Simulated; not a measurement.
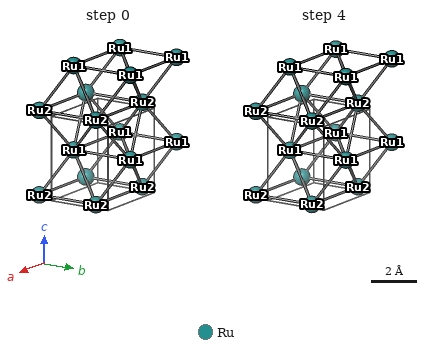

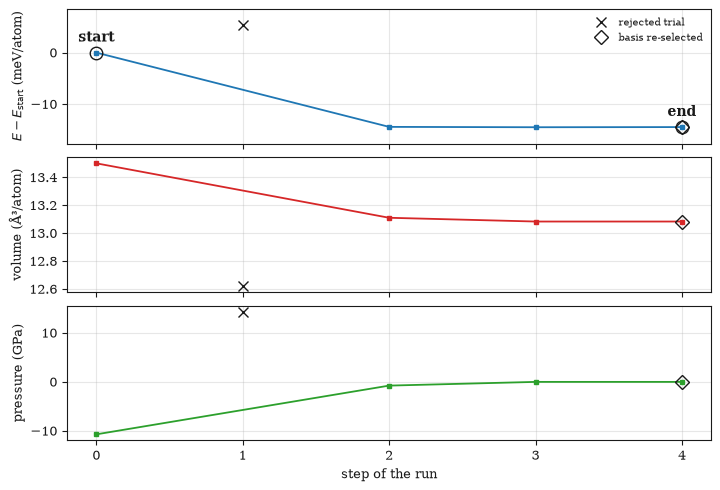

First and last geometry of a relaxation of crystalline Ru (built on the hcp type), with the history of the run. A ball-and-stick model of the cell of the calculation, repeated 2 × 2 × 2 with one cell outlined, seen from a free direction.

Computed with DFT LDA, scalar-relativistic, plane waves, PAW. (plane-wave cutoff 600 eV; k-point mesh 18 × 18 × 10; occupations gaussian; smearing width 0.05 eV; no spin polarisation; cell and atoms relaxed; force threshold 0.01 eV/Å; at most 60 steps)

> Read the history and describe the run.

It converged. The energy falls by 14.5 meV per atom in 2 accepted moves (4 points after the start). All forces vanish by symmetry, so only the cell relaxes. Pressure: −10.72 GPa at the start and −0.01 GPa at the end. The line search rejected the trial step at point 1 of the run. The SCF was repeated once at an unchanged geometry on a basis and grid sized afresh for the cell, which shifted the energy by less than 0.05 meV per atom at most. No atom moves by more than 0.005 Å relative to the cell. The volume changes by −3.1 %, with a = b 2.700 → 2.674 Å (−1.0 %), c 4.277 → 4.227 Å (−1.2 %). Near-neighbour distances that change, for instance: Ru1–Ru2 2.646 → 2.617 Å, Ru1–Ru1 2.700 → 2.674 Å. The space group stays P6_3/mmc (No. 194). The run took roughly 40 core-seconds on a shared host.

```csv
step,"E − E(0), meV/atom","pressure, GPa","volume, Å³/atom",note
0,0.00,-10.72,13.500,
1,5.35,14.30,12.622,rejected
2,-14.42,-0.77,13.110,
3,-14.49,-0.01,13.083,
4,-14.46,-0.01,13.083,"same geometry, new basis"
```
